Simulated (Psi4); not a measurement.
**GeH2F2 (difluorogermane) at TPSS/cc-pVDZ**

What is the vertical singlet–triplet gap of GeH2F2 (difluorogermane) at TPSS/cc-pVDZ? 

The results are computed with Psi4 1.11.

2 further runs of the same task are left out: 2 set aside as unsound or not needed.

### Step 1. Starting point

The species is GeH2F2 (5 atoms), meant as a singlet with charge 0. SMILES: `[F][GeH2][F]`. Geometry: relaxed at PBE0-D4/def2-TZVP.

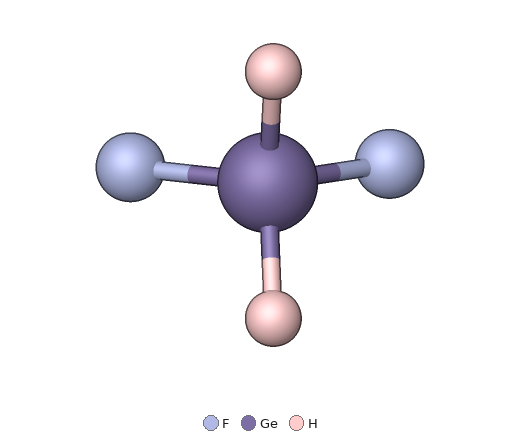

Viewed from a chosen angle; fluorine light blue, germanium purple, hydrogen pink.

### Step 2. The energy at TPSS/cc-pVDZ

run.py

```python
import psi4

psi4.set_memory('1600 MB')
psi4.set_num_threads(1)
psi4.core.set_output_file('run.log', False)

geom = psi4.geometry("""
F
Ge 1 1.724436
F 2 1.724399 1 104.9681
H 2 1.527284 3 107.91501 1 114.89937
H 2 1.527356 4 119.3225 1 123.52917
symmetry c1
no_reorient
no_com
""")

psi4.set_options({
    'basis': 'cc-pVDZ',
    'puream': True,
    'e_convergence': 1e-09,
    'd_convergence': 1e-08,
    'scf_type': 'pk',
    'dft_radial_points': 99,
    'dft_spherical_points': 590,
})

e_tot = psi4.energy('TPSS')
print(f'TPSS energy: {e_tot:.10f} Eh')
```

Launch:

```
$ python run.py
```

run.log:

```text
[...]
  Running in c1 symmetry.
[...]
  Nuclear repulsion =  222.041302177414025
[...]
  Multiplicity = 1
[...]
  Nalpha       = 26
  Nbeta        = 26
[...]
    Number of basis functions: 65
[...]
   @RKS iter   1: -2277.34863499187441   -2.86268e+00   1.68778e-02 ADIIS/DIIS
[...]
   @RKS iter  11: -2277.91333466413153   -4.54747e-13   9.91835e-10 DIIS
[...]
    Orbital Energies [Eh]
    ---------------------
    Doubly Occupied:
       1A   -397.807912     2A    -49.383554     3A    -43.922510
       4A    -43.922158     5A    -43.921180     6A    -24.409096
       7A    -24.409086     8A     -6.110263     9A     -4.299692
      10A     -4.297594    11A     -4.293563    12A     -1.190633
      13A     -1.178857    14A     -1.167040    15A     -1.166074
      16A     -1.165952    17A     -1.081771    18A     -1.057303
      19A     -0.537014    20A     -0.402920    21A     -0.397805
      22A     -0.397381    23A     -0.341389    24A     -0.341119
      25A     -0.335154    26A     -0.308700
[...]
  @RKS Final Energy: -2277.91333466413153
   => Energetics <=
    Nuclear Repulsion Energy =            222.0413021774140248
    One-Electron Energy =               -3615.8528605661786059
    Two-Electron Energy =                1216.6454977145212979
    DFT Exchange-Correlation Energy =    -100.7472739898878586
    Empirical Dispersion Energy =           0.0000000000000000
    VV10 Nonlocal Energy =                  0.0000000000000000
    Total Energy =                      -2277.9133346641315256
[...]
 Multipole Moments:
 ------------------------------------------------------------------------------------
     Multipole            Electronic (a.u.)      Nuclear  (a.u.)        Total (a.u.)
 ------------------------------------------------------------------------------------
 L = 1.  Multiply by 2.5417464519 to convert [e a0] to [Debye]
 Dipole X            :         -0.0000238            0.0000160           -0.0000078
 Dipole Y            :          0.5088038            0.2131709            0.7219747
 Dipole Z            :          0.3907795            0.1636033            0.5543828
 Magnitude           :                                                    0.9102679
[...]
```

The script printed:

```text
TPSS energy: -2277.9133346641 Eh
```

Wall time 22 s (1 thread of Intel Xeon Platinum 8559C (Emerald Rapids), shared host); peak memory 1 GiB.

### Step 3. The triplet

input.json

```json
{
 "schema_name": "qcschema_input",
 "schema_version": 1,
 "molecule": {
  "schema_name": "qcschema_molecule",
  "schema_version": 2,
  "symbols": ["F", "Ge", "F", "H", "H"],
  "geometry": [-1.08205718, 0.43180242, 2.88334412, 0.19464179, -0.13473747, -0.06084918, -1.84153811, 1.31184788, -2.15372086, 0.08938405, -2.97858632, -0.54178448, 2.73367781, 1.23021171, -0.20522426],
  "molecular_charge": 0,
  "molecular_multiplicity": 3,
  "fix_symmetry": "c1"
 },
 "driver": "energy",
 "model": {
  "method": "tpss",
  "basis": "cc-pVDZ"
 },
 "keywords": {
  "reference": "uks",
  "puream": true,
  "e_convergence": 1e-09,
  "d_convergence": 1e-08,
  "scf_type": "pk",
  "dft_radial_points": 99,
  "dft_spherical_points": 590,
  "maxiter": 200
 }
}
```

Launch:

```
$ psi4 --qcschema input.json -n 1 --memory 1600MB
```

stdout:

```text
[...]
  Running in c1 symmetry.
[...]
  Nuclear repulsion =  222.041292766381133
[...]
  Multiplicity = 3
[...]
  Nalpha       = 27
  Nbeta        = 25
[...]
    Number of basis functions: 65
[...]
   @UKS iter   1: -2276.99549814735474   -2.50955e+00   1.72688e-02 DIIS/ADIIS
[...]
   @UKS iter  16: -2277.64016846721142   -4.09273e-12   8.63000e-09 DIIS
[...]
   @S^2 Observed:                2.006172278E+00
[...]
    Orbital Energies [Eh]
    ---------------------
    Alpha Occupied:
       1A   -397.791881     2A    -49.371398     3A    -43.910095
       4A    -43.909400     5A    -43.909048     6A    -24.434105
       7A    -24.434097     8A     -6.098134     9A     -4.286225
      10A     -4.284860    11A     -4.284386    12A     -1.184473
      13A     -1.175382    14A     -1.159866    15A     -1.157714
      16A     -1.156140    17A     -1.102349    18A     -1.076202
      19A     -0.565688    20A     -0.439147    21A     -0.424393
      22A     -0.423511    23A     -0.377927    24A     -0.365731
      25A     -0.357306    26A     -0.356048    27A     -0.049848
    Alpha Virtual:
[...]
  @UKS Final Energy: -2277.64016846721142
   => Energetics <=
    Nuclear Repulsion Energy =            222.0412927663811331
    One-Electron Energy =               -3615.5118980157926671
    Two-Electron Energy =                1216.5502890532727633
    DFT Exchange-Correlation Energy =    -100.7198522710727531
    Empirical Dispersion Energy =           0.0000000000000000
    VV10 Nonlocal Energy =                  0.0000000000000000
    Total Energy =                      -2277.6401684672114243
[...]
 Multipole Moments:
 ------------------------------------------------------------------------------------
     Multipole            Electronic (a.u.)      Nuclear  (a.u.)        Total (a.u.)
 ------------------------------------------------------------------------------------
 L = 1.  Multiply by 2.5417464519 to convert [e a0] to [Debye]
 Dipole X            :          0.2793803            0.2243122            0.5036924
 Dipole Y            :         -0.1699040           -0.1362931           -0.3061971
 Dipole Z            :         -0.0719142           -0.0575851           -0.1294993
 Magnitude           :                                                    0.6035170
[...]
```

The result, in JSON:

```text
{
 "driver": "energy",
 "model": {
  "method": "tpss",
  "basis": "cc-pVDZ"
 },
 "success": true,
 "return_result": -2277.6401684672114,
 "properties": {
  "calcinfo_nbasis": 65,
  "calcinfo_nmo": 65,
  "calcinfo_nalpha": 27,
  "calcinfo_nbeta": 25,
  "calcinfo_natom": 5,
  "nuclear_repulsion_energy": 222.04129276638113,
  "return_energy": -2277.6401684672114,
  "scf_one_electron_energy": -3615.5118980157927,
  "scf_two_electron_energy": 1216.5502890532728,
  "scf_xc_energy": -100.71985227107275,
  "scf_dipole_moment": [0.5036924313885616, -0.3061971366316809, -0.12949932991110946],
  "scf_total_energy": -2277.6401684672114,
  "scf_iterations": 16
 }
}
```

It took 38 s on 1 thread of Intel Xeon Platinum 8559C (Emerald Rapids), shared host; peak memory 1 GiB.

### Step 4. What came out

Level: TPSS/cc-pVDZ.

| quantity | value |
| --- | --- |
| singlet: total energy | -2277.91333 Eh |
| singlet: dipole moment | 2.31 D |
| singlet: HOMO energy | -8.40 eV |
| singlet: LUMO energy | -0.38 eV |
| singlet: HOMO–LUMO gap | 8.02 eV |
| triplet: total energy | -2277.64017 Eh |
| triplet: dipole moment | 1.53 D |
| triplet: HOMO energy (highest over α and β) | -1.36 eV |
| triplet: ⟨S²⟩ | 2.006 |
| vertical energy of the triplet above the singlet | 7.433 eV |

What this shows: At this shape the triplet lies 7.43 eV (717 kJ/mol) above the singlet.
